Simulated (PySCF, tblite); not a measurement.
# C₈H₁₄O: Lewis adducts, NMR shifts, part 3 of 3

tblite 0.8.0 and PySCF 2.14.0. Atoms count from 0. The steps go on from the part before.

## 14. Lewis adducts: wB97X-D3(BJ)/ma-def2-SVP

This step combines the energies above: geometries from PBE0-D3(BJ)/ma-def2-SVP, zero-point and thermal terms from GFN2-xTB.

The job: settings as JSON, then the geometry in Å.

```
{"job": {"kind": "la", "atoms": [1], "partners": ["H-", "F-"], "geom": {"xc": "PBE0", "basis": "ma-def2-SVP", "d3": "d3bj", "grid": 1}, "level": {"xc": "wB97X", "basis": "ma-def2-SVP", "d3": "d3bj"}}, "charge": 0, "multiplicity": 1}
C      3.103121    -0.085773    -0.370567
C      1.981804     0.274662     0.569430
O      2.189486     0.556847     1.728004
C      0.576766     0.248612    -0.006372
C      0.004906    -1.173006     0.136623
C     -1.415959    -1.259080    -0.409174
C     -2.330771    -0.230235     0.245775
C     -1.765154     1.179528     0.112993
C     -0.344298     1.268570     0.657618
H      4.027445    -0.279259     0.187781
H      3.270392     0.759994    -1.058607
H      2.842177    -0.955329    -0.992863
H      0.647147     0.469650    -1.088550
H      0.654454    -1.903894    -0.373103
H      0.008573    -1.440936     1.208172
H     -1.396965    -1.089731    -1.501425
H     -1.811414    -2.277399    -0.261081
H     -2.443310    -0.476434     1.317376
H     -3.340869    -0.283185    -0.192337
H     -2.413205     1.902966     0.633965
H     -1.770108     1.474121    -0.952906
H      0.061154     2.284229     0.520032
H     -0.339566     1.083509     1.744868
```

Output (the driver's rows laid out field by field):

```text
Lewis adducts, wB97X-D3(BJ)/ma-def2-SVP // PBE0-D3(BJ)/ma-def2-SVP

row 1
  formula                 C8H15O
  charge                  -1
  multiplicity            1
  smiles                  C[C@H]([O-])C1CCCCC1
  kept                    yes
  pieces                  1
  point_group             C1
  partner                 H-
  start_atom              1
  bound_to                1 C 1.148
  nearest                 1 C 1.148
  parent_bonds_kept       yes
  electronic              159.81
  enthalpy                146.2
  free_energy             112.86
  partner_charge          -0.012

row 2
  formula                 C8H14FO
  charge                  -1
  multiplicity            1
  smiles                  CC(=O)C1CCCCC1.[F-]
  kept                    no
  pieces                  2
  point_group             C1
  partner                 F-
  start_atom              1
  nearest                 1 C 1.632
  parent_bonds_kept       yes
  electronic              91.69
  enthalpy                92.64
  free_energy             54.87
  partner_charge          -0.58
```

Run time: 12 min. Hardware: 1 thread of Arm Neoverse V1, shared host; peak memory 0.55 GiB.

Some single points behind these values are not shown above.

Energy given off on binding (kJ/mol, gas phase, 298 K for the thermal columns):

```
partner  nearest atom  electronic  enthalpy  free energy
     H-    C1, 1.15 Å       159.8     146.2        112.9
     F-    C1, 1.63 Å        91.7      92.6         54.9
```

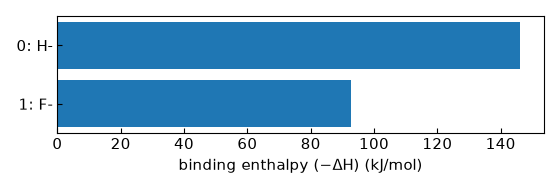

Energy given off on binding, as enthalpies.

## 15. NMR shifts: GIAO PBE0/pcSseg-1

Settings changed since step 14:

```diff
@@ -1,2 +1,2 @@
-{"job": {"kind": "la", "atoms": [1], "partners": ["H-", "F-"], "geom": {"xc": "PBE0", "basis": "ma-def2-SVP", "d3": "d3bj", "grid": 1}, "level": {"xc": "wB97X", "basis": "ma-def2-SVP", "d3": "d3bj"}}, "charge": 0, "multiplicity": 1}
+{"job": {"kind": "nmr", "xc": "PBE0", "basis": "pcSseg-1", "pop": false}, "charge": 0, "multiplicity": 1}
 C      3.103121    -0.085773    -0.370567
```

Level: GIAO PBE0/pcSseg-1 NMR shielding, non-relativistic, gas phase.

Standard output:

```text
coarse grid: 18456 points
cycle   1  E = -387.7975772071  dE =  1.076e+00  |g| = 8.322e-01  |ddm| = 4.160e+00
cycle   2  E = -387.4285547198  dE =  3.690e-01  |g| = 1.618e+00  |ddm| = 2.542e+00
cycle   3  E = -387.9373780745  dE = -5.088e-01  |g| = 1.948e-01  |ddm| = 1.961e+00
cycle   4  E = -387.9456308756  dE = -8.253e-03  |g| = 6.828e-02  |ddm| = 2.134e-01
cycle   5  E = -387.9466314562  dE = -1.001e-03  |g| = 1.654e-02  |ddm| = 7.310e-02
cycle   6  E = -387.9466906927  dE = -5.924e-05  |g| = 4.689e-03  |ddm| = 1.904e-02
cycle   7  E = -387.9466955263  dE = -4.834e-06  |g| = 1.001e-03  |ddm| = 5.175e-03
final grid: 176080 points
cycle   8  E = -388.0131951443  dE = -4.909e-05  |g| = 1.404e-02  |ddm| = 3.929e-02
cycle   9  E = -388.0131055917  dE =  8.955e-05  |g| = 2.563e-02  |ddm| = 3.140e-02
cycle  10  E = -388.0132360867  dE = -1.305e-04  |g| = 3.098e-03  |ddm| = 2.221e-02
cycle  11  E = -388.0132380766  dE = -1.990e-06  |g| = 3.273e-04  |ddm| = 2.706e-03
cycle  12  E = -388.0132380981  dE = -2.145e-08  |g| = 1.282e-04  |ddm| = 4.791e-04
cycle  13  E = -388.0132381018  dE = -3.717e-09  |g| = 3.315e-05  |ddm| = 1.464e-04
cycle  14  E = -388.0132381021  dE = -2.705e-10  |g| = 4.922e-06  |ddm| = 3.384e-05
converged SCF energy = -388.0132381021

GIAO shielding tensors (ppm)
atom      isotropic    diamagn.    paramagn.     s11        s22        s33       span
  0 C      154.191     251.880     -97.689    130.792    142.847    188.934     58.141
  1 C      -31.285     248.913    -280.197   -118.741    -73.288     98.176    216.917
  2 O     -334.024     400.264    -734.288   -928.409   -431.795    358.131   1286.540
  3 C      133.033     252.084    -119.050    118.080    124.832    156.189     38.108
  4 C      151.576     248.349     -96.772    142.582    154.025    158.123     15.542
  5 C      155.387     246.517     -91.129    151.773    156.586    157.802      6.029
  6 C      156.576     246.872     -90.296    152.646    157.176    159.906      7.261
  7 C      157.080     246.736     -89.656    153.023    158.351    159.866      6.843
  8 C      156.427     246.105     -89.678    153.644    154.846    160.792      7.147
  9 H       29.464      27.247       2.217     25.995     27.274     35.124      9.128
 10 H       29.253      28.620       0.633     26.014     28.363     33.381      7.366
 11 H       28.813      30.377      -1.565     25.017     30.102     31.319      6.301
 12 H       29.354      35.283      -5.929     25.523     28.163     34.374      8.851
 13 H       29.621      32.183      -2.562     24.799     28.923     35.141     10.342
 14 H       30.359      32.424      -2.065     26.946     29.093     35.037      8.092
 15 H       30.104      30.942      -0.838     26.139     28.412     35.762      9.622
 16 H       29.568      29.366       0.201     24.643     27.462     36.598     11.955
 17 H       30.154      29.968       0.186     26.565     27.865     36.033      9.468
 18 H       29.750      28.434       1.316     25.017     27.391     36.843     11.826
 19 H       29.610      28.943       0.668     24.725     27.391     36.715     11.990
 20 H       30.166      30.703      -0.536     26.531     28.052     35.915      9.384
 21 H       29.994      31.354      -1.360     25.299     28.532     36.150     10.851
 22 H       29.689      32.008      -2.319     25.449     28.483     35.135      9.686
```

It took 38 s on 1 thread of Arm Neoverse V1, shared host; peak memory 1.1 GiB.

No reference compound was run at this level, so shieldings alone are listed. Atoms listed in one row are averaged.

```
       atoms                                  environment  σ (ppm)
          C1                       ketone carbonyl carbon    -31.3
          C3                       sp3 CH α to a carbonyl    133.0
      C4, C8                            sp3 CH2 in a ring    154.0
          C0                methyl carbon α to a carbonyl    154.2
      C5, C7                            sp3 CH2 in a ring    156.2
          C6                            sp3 CH2 in a ring    156.6
H9, H10, H11  hydrogen on a methyl carbon α to a carbonyl    29.18
         H12        hydrogen on an sp3 CH α to a carbonyl    29.35
    H16, H19             hydrogen on an sp3 CH2 in a ring    29.59
         H18             hydrogen on an sp3 CH2 in a ring    29.75
    H13, H21             hydrogen on an sp3 CH2 in a ring    29.81
    H14, H22             hydrogen on an sp3 CH2 in a ring    30.02
    H15, H20             hydrogen on an sp3 CH2 in a ring    30.14
         H17             hydrogen on an sp3 CH2 in a ring    30.15
          O2                                ketone oxygen   -334.0
```

Ring of atoms C3, C4, C5, C6, C7, C8: NICS(0) -3.0, NICS(1) -2.6, NICS(1)zz 2.5 ppm (means of both faces).

## 16. NMR shifts (C₈H₁₅O−): GIAO PBE0/pcSseg-1

The job: settings as JSON, then the geometry in Å.

```
{"job": {"kind": "nmr", "xc": "PBE0", "basis": "pcSseg-1", "pop": false}, "charge": -1, "multiplicity": 1}
C      3.050639    -0.230625    -0.339779
C      2.011546     0.515546     0.538741
O      2.044298     0.155711     1.814708
C      0.580972     0.378662    -0.104625
C      0.064578    -1.054763    -0.008538
C     -1.389554    -1.207782    -0.444797
C     -2.308220    -0.255485     0.313771
C     -1.826249     1.185362     0.178600
C     -0.372930     1.324771     0.617476
H      4.057219    -0.020094     0.056802
H      3.020708     0.073844    -1.405701
H      2.897902    -1.322240    -0.273494
H      0.631935     0.676003    -1.175308
H      0.703751    -1.729705    -0.603098
H      0.190779    -1.358060     1.046449
H     -1.475979    -0.995793    -1.528776
H     -1.728197    -2.251884    -0.308363
H     -2.305895    -0.533174     1.384045
H     -3.352219    -0.355622    -0.036605
H     -2.478086     1.861747     0.762442
H     -1.927578     1.496438    -0.879963
H     -0.026257     2.364987     0.479804
H     -0.266712     1.104020     1.695416
H      2.255040     1.622413     0.356807
```

Method: GIAO PBE0/pcSseg-1 NMR shielding, non-relativistic, gas phase.

Standard output:

```text
coarse grid: 19080 points
cycle   1  E = -388.2760866146  dE =  9.772e-01  |g| = 1.040e+00  |ddm| = 4.214e+00
cycle   2  E = -383.1319443270  dE =  5.144e+00  |g| = 3.112e+00  |ddm| = 1.817e+01
cycle   3  E = -388.3839429421  dE = -5.252e+00  |g| = 7.339e-01  |ddm| = 1.814e+01
cycle   4  E = -388.4993728696  dE = -1.154e-01  |g| = 3.330e-01  |ddm| = 8.579e-01
cycle   5  E = -388.5278062624  dE = -2.843e-02  |g| = 1.055e-01  |ddm| = 6.961e-01
cycle   6  E = -388.5300001139  dE = -2.194e-03  |g| = 3.574e-02  |ddm| = 2.259e-01
cycle   7  E = -388.5302789934  dE = -2.789e-04  |g| = 1.063e-02  |ddm| = 4.421e-02
cycle   8  E = -388.5303053761  dE = -2.638e-05  |g| = 2.660e-03  |ddm| = 1.198e-02
cycle   9  E = -388.5303067511  dE = -1.375e-06  |g| = 8.354e-04  |ddm| = 4.527e-03
final grid: 181456 points
cycle  10  E = -388.5990719727  dE = -7.886e-05  |g| = 1.073e-02  |ddm| = 5.081e-02
cycle  11  E = -388.5990420515  dE =  2.992e-05  |g| = 1.604e-02  |ddm| = 2.892e-02
cycle  12  E = -388.5990981626  dE = -5.611e-05  |g| = 2.194e-03  |ddm| = 2.175e-02
cycle  13  E = -388.5990991150  dE = -9.524e-07  |g| = 3.924e-04  |ddm| = 4.312e-03
cycle  14  E = -388.5990991463  dE = -3.135e-08  |g| = 1.085e-04  |ddm| = 6.845e-04
cycle  15  E = -388.5990991486  dE = -2.228e-09  |g| = 4.601e-05  |ddm| = 1.736e-04
cycle  16  E = -388.5990991491  dE = -5.069e-10  |g| = 4.836e-06  |ddm| = 4.733e-05
converged SCF energy = -388.5990991491

GIAO shielding tensors (ppm)
atom      isotropic    diamagn.    paramagn.     s11        s22        s33       span
  0 C      153.239     249.388     -96.149    127.603    147.829    184.284     56.680
  1 C       99.472     231.647    -132.175     72.843     89.386    136.188     63.345
  2 O      217.028     402.342    -185.314     88.590    240.326    322.168    233.578
  3 C      131.778     246.324    -114.546    110.849    127.617    156.869     46.019
  4 C      160.035     246.439     -86.404    155.640    158.624    165.842     10.203
  5 C      151.812     245.793     -93.981    145.813    152.513    157.111     11.298
  6 C      153.089     245.855     -92.766    147.967    155.490    155.808      7.841
  7 C      151.423     245.828     -94.405    145.603    152.320    156.346     10.743
  8 C      149.032     245.594     -96.562    136.337    154.882    155.879     19.542
  9 H       30.505      29.392       1.113     27.724     27.953     35.839      8.115
 10 H       30.644      31.150      -0.506     26.395     29.067     36.469     10.075
 11 H       30.597      31.378      -0.781     26.742     31.860     33.188      6.446
 12 H       30.852      33.767      -2.915     27.614     30.701     34.241      6.627
 13 H       30.243      32.456      -2.213     23.811     30.878     36.041     12.230
 14 H       29.192      31.290      -2.098     24.781     29.518     33.277      8.496
 15 H       30.242      31.099      -0.857     26.566     28.535     35.625      9.059
 16 H       29.911      29.895       0.016     25.100     28.146     36.488     11.389
 17 H       30.246      30.028       0.218     27.205     27.934     35.598      8.392
 18 H       30.203      28.972       1.230     25.540     28.089     36.979     11.439
 19 H       29.862      29.299       0.563     25.217     27.772     36.597     11.381
 20 H       30.125      30.760      -0.636     26.829     28.147     35.399      8.570
 21 H       30.264      31.637      -1.374     25.203     29.476     36.112     10.910
 22 H       28.882      30.801      -1.919     24.877     28.994     32.776      7.900
 23 H       26.344      28.899      -2.554     23.512     24.398     31.124      7.612
```

Wall time 41 s (1 thread of Arm Neoverse V1, shared host); peak memory 1.2 GiB.

No reference compound was run at this level, so shieldings alone are listed. Atoms listed in one row are averaged.

```
       atoms                            environment  σ (ppm)
          C1             carbon bonded to 2 C, O, H     99.5
          C3                carbon bonded to 3 C, H    131.8
          C8              carbon bonded to 2 C, 2 H    149.0
          C7              carbon bonded to 2 C, 2 H    151.4
          C5              carbon bonded to 2 C, 2 H    151.8
          C6              carbon bonded to 2 C, 2 H    153.1
          C0                carbon bonded to C, 3 H    153.2
          C4              carbon bonded to 2 C, 2 H    160.0
         H23  hydrogen on a carbon bonded to 2 C, O    26.34
         H22     hydrogen on a carbon bonded to 2 C    28.88
         H14     hydrogen on a carbon bonded to 2 C    29.19
         H19     hydrogen on a carbon bonded to 2 C    29.86
         H16     hydrogen on a carbon bonded to 2 C    29.91
         H20     hydrogen on a carbon bonded to 2 C    30.12
         H18     hydrogen on a carbon bonded to 2 C    30.20
         H15     hydrogen on a carbon bonded to 2 C    30.24
         H13     hydrogen on a carbon bonded to 2 C    30.24
         H17     hydrogen on a carbon bonded to 2 C    30.25
         H21     hydrogen on a carbon bonded to 2 C    30.26
H9, H10, H11       hydrogen on a carbon bonded to C    30.58
         H12     hydrogen on a carbon bonded to 3 C    30.85
          O2                     oxygen bonded to C    217.0
```

Ring of atoms C3, C4, C5, C6, C7, C8: NICS(0) -2.8, NICS(1) -2.5, NICS(1)zz 2.9 ppm (means of both faces).

## 17. Spectra of the species

The job: settings as JSON, then the geometry in Å.

```
{"job": {"kind": "la", "atoms": [1], "partners": ["H-", "F-"], "geom": {"xc": "PBE0", "basis": "ma-def2-SVP", "d3": "d3bj", "grid": 1}, "level": {"xc": "wB97X", "basis": "ma-def2-SVP", "d3": "d3bj"}, "spectra": true}, "charge": 0, "multiplicity": 1}
C      3.103121    -0.085773    -0.370567
C      1.981804     0.274662     0.569430
O      2.189486     0.556847     1.728004
C      0.576766     0.248612    -0.006372
C      0.004906    -1.173006     0.136623
C     -1.415959    -1.259080    -0.409174
C     -2.330771    -0.230235     0.245775
C     -1.765154     1.179528     0.112993
C     -0.344298     1.268570     0.657618
H      4.027445    -0.279259     0.187781
H      3.270392     0.759994    -1.058607
H      2.842177    -0.955329    -0.992863
H      0.647147     0.469650    -1.088550
H      0.654454    -1.903894    -0.373103
H      0.008573    -1.440936     1.208172
H     -1.396965    -1.089731    -1.501425
H     -1.811414    -2.277399    -0.261081
H     -2.443310    -0.476434     1.317376
H     -3.340869    -0.283185    -0.192337
H     -2.413205     1.902966     0.633965
H     -1.770108     1.474121    -0.952906
H      0.061154     2.284229     0.520032
H     -0.339566     1.083509     1.744868
```

Standard output:

```text
nmr CC(=O)C1CCCCC1 +0: GIAO PBE0/pcSseg-1 NMR shielding, non-relativistic, gas phase
nmr C[C@H]([O-])C1CCCCC1 -1: GIAO PBE0/pcSseg-1 NMR shielding, non-relativistic, gas phase
```

This step only lists the spectra that were run on the species above.

## 18. Outcome

The summary covers parts 1 to 3.

```
                                                              quantity                                                                                       value
                             strongest single infrared mode (GFN2-xTB)                                                                       1772 cm⁻¹, 296 km/mol
                                          zero-point energy (GFN2-xTB)                                                                              128.3 kcal/mol
                                                           point group                                                                                          C1
                                  rotational constants (main isotopes)                                                                        3.10, 1.05, 0.91 GHz
                 binding enthalpy (−ΔH), H- (wB97X-D3(BJ)/ma-def2-SVP)                                                                                146.2 kJ/mol
                 binding enthalpy (−ΔH), F- (wB97X-D3(BJ)/ma-def2-SVP)                                                                                 92.6 kJ/mol
shieldings of C, H (PBE0/pcSseg-1, a mean where the table joins atoms)  C1 -31.3, C3 133.0, C4 154.0, C0 154.2, C5 156.2, C6 156.6, H9 29.2, H12 29.4 ppm and more
```

**Reading.** All 63 modes are real, so the xTB geometry is a minimum. The strongest single mode, at 1772 cm⁻¹, moves mainly C1 and O2. GFN2-xTB is a fitted tight-binding method: band positions and strengths are rough. Its intensities can rank the bands wrongly. Relaxing lowered the energy by 0.061 eV in 7 steps; the close pair that moved most is C0–H10, from 1.089 to 1.103 Å (PBE0/ma-def2-SVP). At wB97X-D3(BJ)/ma-def2-SVP the binding enthalpy (−ΔH) runs from 92.6 kJ/mol (F-) to 146.2 kJ/mol (H-). At PBE0/pcSseg-1: Shielding is most anisotropic at O2 (span 1287 ppm, paramagnetic term -734 ppm).
